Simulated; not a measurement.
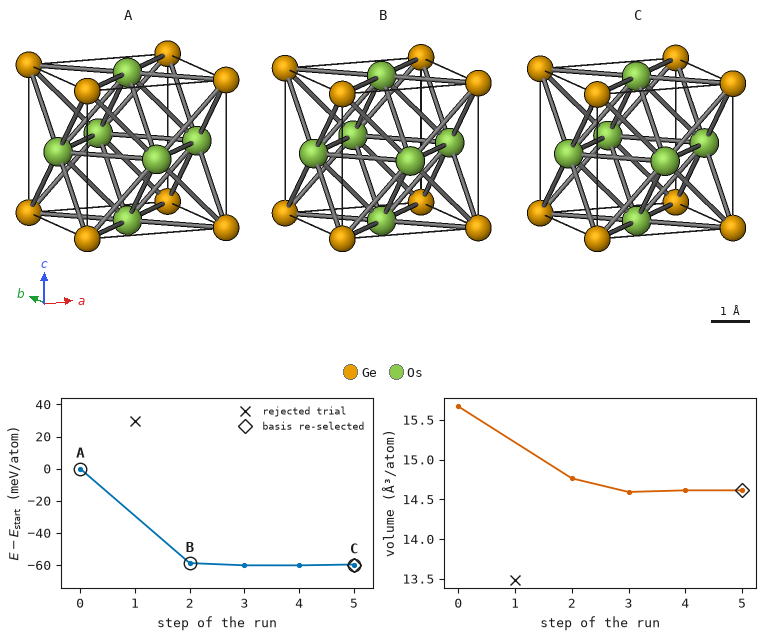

Frames of a relaxation of solid GeOs3 (a generated structure, set up in Pm-3m) (coarse preliminary run), marked on the history of the run. The picture is a ball-and-stick view of the cell of the calculation, seen slightly off an axis.

Level of theory: DFT PBE, scalar-relativistic, plane waves, PAW. Settings: plane-wave cutoff 420 eV; k-point mesh 4 × 4 × 4; occupations gaussian; smearing width 0.1 eV; no spin polarisation; cell and atoms relaxed; force threshold 0.04 eV/Å; at most 70 steps.

Describe the path.

Answer. After 3 accepted moves (5 points after the start) the energy has fallen by 59.6 meV per atom. All forces vanish by symmetry, so only the cell relaxes. The pressure goes from −16.96 to 0.04 GPa. The line search rejected the trial step at point 1 of the run, counted from 0. The SCF was repeated once at an unchanged geometry on a basis and grid sized afresh for the cell, which shifted the energy by 0.5 meV per atom at most. No atom moves by more than 0.005 Å relative to the cell. The drawn cell changes as follows: a = b = c 3.972 → 3.881 Å (−2.3 %); the volume changes by −6.7 %. Near-neighbour distances that change, for instance: Ge–Os 2.809 → 2.744 Å, Os–Os 2.809 → 2.744 Å. The space group stays Pm-3m (No. 221). Energy changes below include the shifts from bases selected anew. From step 0 to 2: volume −5.8 %, energy −58.7 meV per atom. From step 2 to 5: volume −1.0 %, energy −0.9 meV per atom.

Limits of the set-up: the k-point mesh may be coarse for a cell with partly filled bands.

The PBE cell relaxation behind this (4 atoms in its input) took 7.2 s (wall time) on one thread of Intel Xeon 6975P-C (Granite Rapids). Command: `dft run input.yaml --threads 1 --pin off --max-ram 2048MiB --backend cpu --events-out ev --progress --plain --runs-dir out`. The host was shared, so the time is rough. The program was a development build.
